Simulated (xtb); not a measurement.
**Geometry relaxation, with input and output: Si₂N₃H₆ (part 1 of 3)**

The run: geometry relaxation of Si₂N₃H₆, multiplicity 2. Method and program: GFN2-xTB, ALPB solvent acetone (xtb 6.7.1).

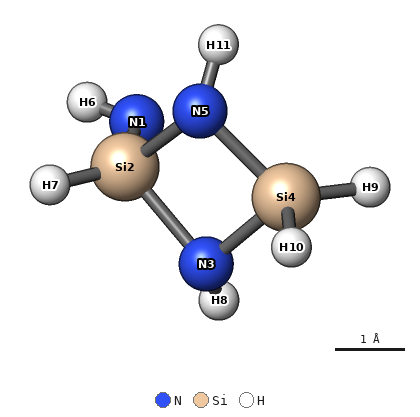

Figure 1. The structure as given in the input (ball-and-stick view, seen at a tilt; atoms are numbered from 1 in the order of the input).

### Input file (input.xyz)
```
11

N     -0.705434     2.058023     0.740822
Si     0.113531     0.481948     1.047505
N     -0.882816    -0.905094     0.282912
Si     0.131011    -1.007694    -1.130654
N      1.277980     0.057103    -0.261125
H     -0.678261     2.679144     1.372550
H      0.700435    -0.006321     2.159705
H     -1.828145    -0.790845     0.266719
H     -0.525048    -0.654836    -2.337282
H      0.686868    -2.518717    -1.039973
H      1.800754     0.750178    -0.784522
```

Run on 1 thread of Arm Neoverse N1, 16 GiB of memory available, shared host.

Launch command:
```bash
xtb input.xyz -u 1 --opt loose --norestart --gfn 2 --alpb acetone -P 1 > xtb.out 2> xtb.err
```

### The program's output
```
* xtb version 6.7.1
   ID    Z sym.   atoms
    1    7 N      1, 3, 5
    2   14 Si     2, 4
    3    1 H      6-11

           -------------------------------------------------
          |                Calculation Setup                |
           -------------------------------------------------

          program call               : xtb input.xyz -u 1 --opt loose --norestart --gfn 2 --alpb acetone -P 1
          coordinate file            : input.xyz
          omp threads                :                     1

           -------------------------------------------------
          |                 G F N 2 - x T B                 |
           -------------------------------------------------

      * Hamiltonian:
        H0-scaling (s, p, d)           1.850000    2.230000    2.230000
        zeta-weighting                 0.500000
      * Dispersion:
        s8                             2.700000
        a1                             0.520000
        a2                             5.000000
        s9                             5.000000
      * Repulsion:
        kExp                           1.500000    1.000000
        rExp                           1.000000
      * Coulomb:
        alpha                          2.000000
        third order                    shell-resolved
        anisotropic                    true
        a3                             3.000000
        a5                             4.000000
        cn-shift                       1.200000
        cn-exp                         4.000000
        max-rad                        5.000000

      * Solvation model:               ALPB
        Solvent                        acetone
        Parameter file                 internal GFN2-xTB/ALPB
        Dielectric constant                2.0700E+01
        Reference state                gsolv [1 M gas/solution]
        Free energy shift                  5.9241E-03 Eh       3.7175E+00 kcal/mol
        Temperature                        2.9815E+02 K
        Density                            7.9000E-01 kg/L
        Solvent mass                       5.8080E+01 g/mol
        Interaction kernel             P16
        Born radius scaling (c1)           1.8274E+00
        Born radii integrator          GBOBC
        Born offset                        0.0000E+00 a0       0.0000E+00 AA
        H-bond correction              true
        Ion screening                  false
        Surface tension                    1.0000E-05 Eh       1.5569E+01 dyn/cm
        Grid points                               230 per atom

          ...................................................
          :                      SETUP                      :
          :.................................................:
          :  # basis functions                  38          :
          :  # atomic orbitals                  36          :
          :  # shells                           18          :
          :  # electrons                        29          :
          :  max. iterations                   250          :
          :  Hamiltonian                  GFN2-xTB          :
          :  restarted?                      false          :
          :  GBSA solvation                   true          :
          :  PC potential                    false          :
          :  electronic temp.          300.0000000     K    :
          :  accuracy                    1.0000000          :
          :  -> integral cutoff          0.2500000E+02      :
          :  -> integral neglect         0.1000000E-07      :
          :  -> SCF convergence          0.1000000E-05 Eh   :
          :  -> wf. convergence          0.1000000E-03 e    :
          :  Broyden damping             0.4000000          :
          :  net charge                          0          :
          :  unpaired electrons                  1          :
          ...................................................

 iter      E             dE          RMSdq      gap      omega  full diag
   1    -15.3693352 -0.153693E+02  0.767E+00    4.40       0.0  T
   2    -15.3293706  0.399646E-01  0.573E+00    4.02       1.0  T
   3    -15.2932578  0.361127E-01  0.635E+00    2.70       1.0  T
   4    -15.3626487 -0.693909E-01  0.343E+00    3.78       1.0  T
   5    -15.3975854 -0.349367E-01  0.214E+00    4.34       1.0  T
   6    -15.4268637 -0.292783E-01  0.922E-01    4.34       1.0  T
   7    -15.4235073  0.335646E-02  0.821E-01    4.40       1.0  T
   8    -15.4278058 -0.429854E-02  0.510E-01    4.36       1.0  T
   9    -15.4288483 -0.104243E-02  0.213E-01    4.37       1.0  T
  10    -15.4286960  0.152291E-03  0.174E-01    4.41       1.0  T
  11    -15.4289438 -0.247797E-03  0.101E-01    4.38       1.0  T
  12    -15.4290341 -0.903103E-04  0.390E-02    4.38       1.0  T
  13    -15.4290382 -0.415799E-05  0.269E-02    4.38       1.1  T
  14    -15.4290425 -0.422568E-05  0.119E-02    4.39       2.5  T
  15    -15.4290430 -0.529584E-06  0.714E-03    4.39       4.2  T
  16    -15.4290434 -0.401581E-06  0.322E-03    4.39       9.4  T
  17    -15.4290435 -0.842410E-07  0.363E-04    4.39      82.9  T
  18    -15.4290435  0.690687E-09  0.400E-04    4.39      75.4  T

   *** convergence criteria satisfied after 18 iterations ***

         #    Occupation            Energy/Eh            Energy/eV
      -------------------------------------------------------------
         1        2.0000           -0.7639518             -20.7882
       ...           ...                  ...                  ...
         9        2.0000           -0.4399965             -11.9729
        10        2.0000           -0.4358589             -11.8603
        11        2.0000           -0.4097766             -11.1506
        12        2.0000           -0.4004999             -10.8982
        13        2.0000           -0.3903974             -10.6233
        14        1.9851           -0.3814617             -10.3801
        15        1.0149           -0.3735020             -10.1635 (HOMO)
        16                         -0.2123325              -5.7779 (LUMO)
        17                         -0.1761975              -4.7946
        18                         -0.1555487              -4.2327
        19                         -0.1506651              -4.0998
        20                         -0.1214346              -3.3044
       ...                                ...                  ...
        36                          1.1387164              30.9861
      -------------------------------------------------------------
                  HL-Gap            0.1611695 Eh            4.3856 eV
             Fermi-level           -0.3351995 Eh           -9.1212 eV

 SCC (total)                   0 d,  0 h,  0 min,  0.012 sec
 SCC setup                      ...        0 min,  0.000 sec (  2.368%)
 Dispersion                     ...        0 min,  0.000 sec (  0.400%)
 classical contributions        ...        0 min,  0.000 sec (  0.086%)
 integral evaluation            ...        0 min,  0.001 sec ( 10.362%)
 iterations                     ...        0 min,  0.008 sec ( 63.687%)
 molecular gradient             ...        0 min,  0.003 sec ( 21.913%)
 printout                       ...        0 min,  0.000 sec (  1.055%)

         :::::::::::::::::::::::::::::::::::::::::::::::::::::
         ::                     SUMMARY                     ::
         :::::::::::::::::::::::::::::::::::::::::::::::::::::
         :: total energy             -15.242396491922 Eh    ::
         :: w/o Gsasa/hb/shift       -15.234504567581 Eh    ::
         :: gradient norm              0.307737027675 Eh/a0 ::
         :: HOMO-LUMO gap              4.385644302208 eV    ::
         ::.................................................::
         :: SCC energy               -15.429035461161 Eh    ::
         :: -> isotropic ES            0.069249006261 Eh    ::
         :: -> anisotropic ES          0.002718364680 Eh    ::
         :: -> anisotropic XC         -0.002229466156 Eh    ::
         :: -> dispersion             -0.007879997294 Eh    ::
         :: -> Gsolv                  -0.008775190670 Eh    ::
         ::    -> Gelec               -0.000883266329 Eh    ::
         ::    -> Gsasa               -0.010781396648 Eh    ::
         ::    -> Ghb                 -0.003034668957 Eh    ::
         ::    -> Gshift               0.005924141264 Eh    ::
         :: repulsion energy           0.186638969239 Eh    ::
         :: add. restraining           0.000000000000 Eh    ::
         :: total charge               0.000000000000 e     ::
         :::::::::::::::::::::::::::::::::::::::::::::::::::::

      -----------------------------------------------------------
     |                   =====================                   |
     |                        A N C O P T                        |
     |                   =====================                   |
     |               Approximate Normal Coordinate               |
     |                Rational Function Optimizer                |
      -----------------------------------------------------------

          ...................................................
          :                      SETUP                      :
          :.................................................:
          :   optimization level             loose          :
          :   max. optcycles                   200          :
          :   ANC micro-cycles                  20          :
          :   degrees of freedom                27          :
          :.................................................:
          :   RF solver                   davidson          :
          :   write xtbopt.log                true          :
          :   linear?                        false          :
          :   energy convergence         0.5000000E-04 Eh   :
          :   grad. convergence          0.4000000E-02 Eh/α :
          :   maximum RF displ.          1.0000000          :
          :   Hlow (freq-cutoff)         0.1000000E-01      :
          :   Hmax (freq-cutoff)         5.0000000          :
          :   S6 in model hess.         20.0000000          :
          ...................................................

generating ANC from exact Hessian ...
Using Lindh-Hessian (1995)
 Shifting diagonal of input Hessian by    6.7651582046411463E-003
 Lowest  eigenvalues of input Hessian
    0.000000    0.000000    0.000000    0.000000    0.000000    0.000000
    0.010000    0.013474    0.018962    0.021480    0.030097    0.032461
    0.038433    0.041739    0.053028    0.065792    0.076204    0.096694
 Highest eigenvalues
    0.897023    1.092293    1.169203    1.361199    1.560408    1.627996

........................................................................
.............................. CYCLE    1 ..............................
........................................................................

 iter      E             dE          RMSdq      gap      omega  full diag
   1    -15.4290435 -0.154290E+02  0.914E-05    4.39       0.0  T
   2    -15.4290435  0.857691E-09  0.285E-04    4.39     105.7  T
   3    -15.4290435 -0.828964E-09  0.830E-05    4.39     363.4  T
     SCC iter.                  ...        0 min,  0.002 sec
     gradient                   ...        0 min,  0.003 sec
 * total energy  :   -15.2423965 Eh     change       -0.1420291E-08 Eh
   gradient norm :     0.3077359 Eh/α   predicted     0.0000000E+00 (-100.00%)
   displ. norm   :     0.2718852 α      lambda       -0.6737700E-01
   maximum displ.:     0.1554578 α      in ANC's #27, #17, #16, ...

........................................................................
.............................. CYCLE    2 ..............................
........................................................................

 iter      E             dE          RMSdq      gap      omega  full diag
   1    -15.4305059 -0.154305E+02  0.850E-01    4.47       0.0  T
   2    -15.4185883  0.119176E-01  0.123E+00    4.39       1.0  T
   3    -15.4294411 -0.108528E-01  0.622E-01    4.50       1.0  T
   4    -15.4291681  0.272959E-03  0.549E-01    4.44       1.0  T
   5    -15.4316266 -0.245844E-02  0.984E-02    4.47       1.0  T
   6    -15.4316476 -0.209914E-04  0.762E-02    4.48       1.0  T
   7    -15.4316497 -0.212793E-05  0.434E-02    4.48       1.0  T
   8    -15.4316591 -0.939652E-05  0.257E-02    4.48       1.2  T
   9    -15.4316624 -0.333923E-05  0.821E-03    4.48       3.7  T
  10    -15.4316627 -0.278214E-06  0.469E-03    4.48       6.4  T
  11    -15.4316627 -0.362411E-08  0.259E-03    4.48      11.6  T
  12    -15.4316627 -0.230263E-07  0.159E-03    4.48      18.9  T
  13    -15.4316627 -0.131452E-07  0.629E-04    4.48      47.9  T
  14    -15.4316627 -0.610193E-09  0.258E-04    4.48     116.7  T
     SCC iter.                  ...        0 min,  0.006 sec
     gradient                   ...        0 min,  0.003 sec
 * total energy  :   -15.2827723 Eh     change       -0.4037584E-01 Eh
   gradient norm :     0.0767792 Eh/α   predicted    -0.3617880E-01 ( -10.39%)
   displ. norm   :     0.2348650 α      lambda       -0.1157467E-01
   maximum displ.:     0.0833640 α      in ANC's #16, #8, #17, ...

........................................................................
.............................. CYCLE    3 ..............................
........................................................................
```

The xtb run behind this (11 atoms in its input) took 0.11 s of wall time on one thread of Arm Neoverse N1. The machine was shared with other jobs, which can slow a run.
